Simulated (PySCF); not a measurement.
```xyz
11

O    -1.6599    1.3215    0.1643
C    -1.5266   -0.0703    0.1524
P    -0.9998   -0.6062   -1.6024
P     1.0269   -0.6680   -1.7374
C     1.7019   -0.2762    0.0093
F     1.3807   -1.2124    0.9194
F     1.2610    0.9014    0.5044
F     3.0325   -0.1979   -0.0119
H    -0.8052    1.7381    0.3258
H    -0.8770   -0.4474    0.9467
H    -2.5291   -0.4798    0.3031
```

Geometry: GFN2-xTB.

All numbers below come from PBE0/pcSseg-1, SCF density, gas phase, non-relativistic (PySCF 2.14.0).

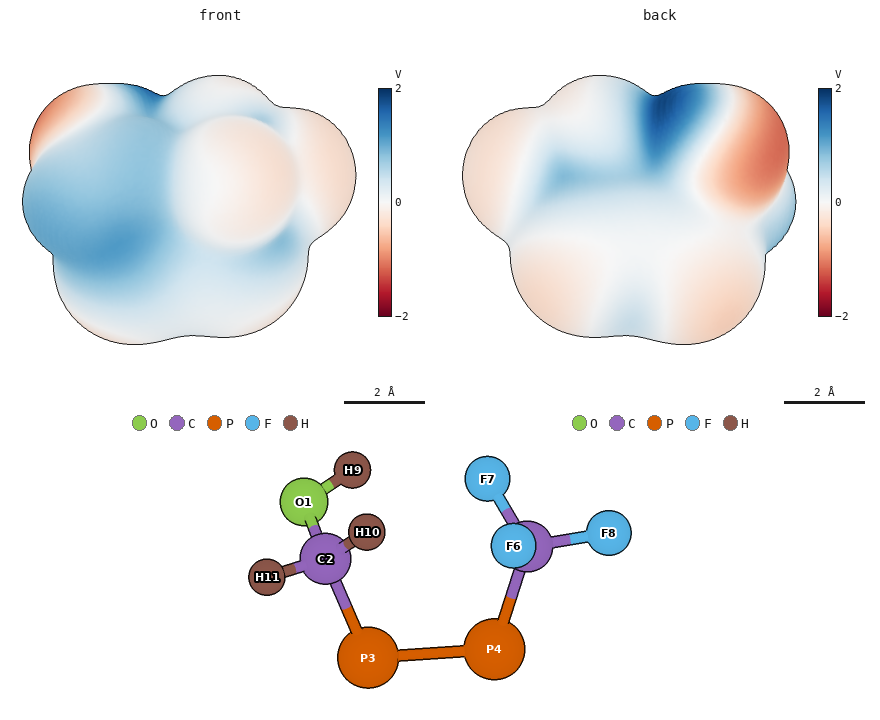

C₂H₃F₃OP₂. The molecular electrostatic potential painted on the density surface at 0.001 e/bohr³, seen from the front and from behind; red is negative and blue positive. The bare structure is drawn below in the same view.

Q: Where is the surface potential most negative and most positive?

A: The most negative region (about −1.1 V) lies over O1, the most positive (about +1.8 V) over H9. O1 is a likely acceptor of a hydrogen bond.

The PBE0/pcSseg-1 NMR shielding run behind this (11 atoms in its input) took 29 s (wall time) on one thread of Intel Xeon Platinum 8488C, with a peak memory of 0.74 GiB. The host was shared with other jobs.
